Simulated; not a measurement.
```sh
dft run in.yaml --threads 2 --pin off --events-out ev --progress --plain --max-ram 4352MiB
```

```yaml
crystal:
  periodic: [false, false, false]
  atoms:
    - {symbol: F, position_ang: [-0.919896, 1.737712, 0.567018]}
    - {symbol: B, position_ang: [-0.203215, 1.334315, -0.492438]}
    - {symbol: C, position_ang: [0.332887, -0.085746, -0.558978]}
    - {symbol: Si, position_ang: [0.056902, -1.222218, 0.689876]}
    - {symbol: H, position_ang: [-0.028098, 2.156507, -1.349708]}
    - {symbol: H, position_ang: [0.911065, -0.396495, -1.424245]}
    - {symbol: H, position_ang: [-0.713888, -0.910973, 1.910176]}
    - {symbol: H, position_ang: [0.564243, -2.613103, 0.658297]}
basis:
  gaussian: {orbitals: def2-TZVPP}
hamiltonian: {xc: {name: B3LYP}, dispersion: d4}
```

What structure does this define?

It has 8 atoms: 1 carbon, 4 hydrogen, 1 boron, 1 fluorine and 1 silicon (CH₄BFSi). The point group is Cs. All atoms lie on one plane. Coordination: 1 B trigonal planar; 1 C trigonal planar; 1 Si trigonal planar.

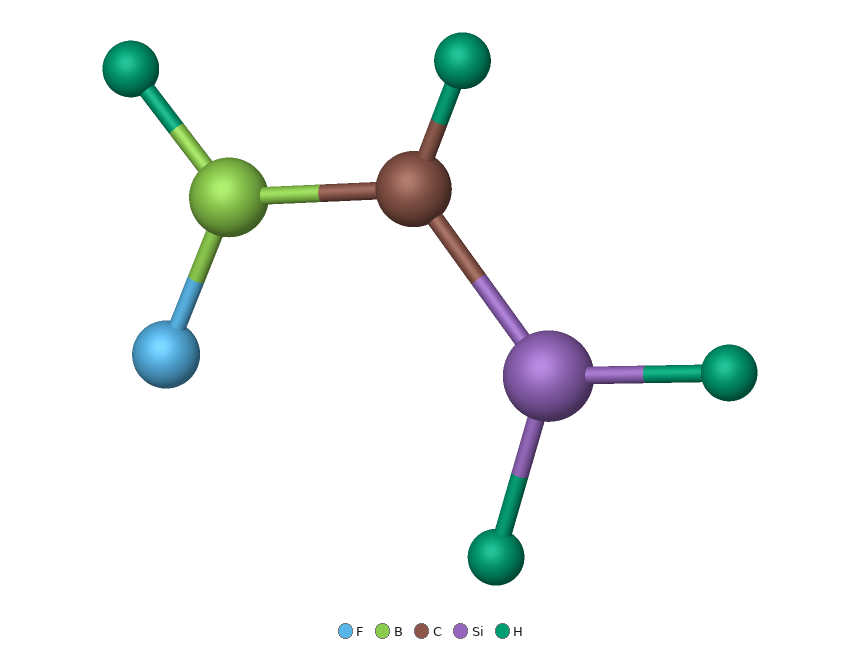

The B3LYP-D4/def2-TZVPP run behind this (8 atoms in its input) took 2.9 s on 2 threads of Arm Neoverse V2. The host was shared with other jobs. The program was a development build.
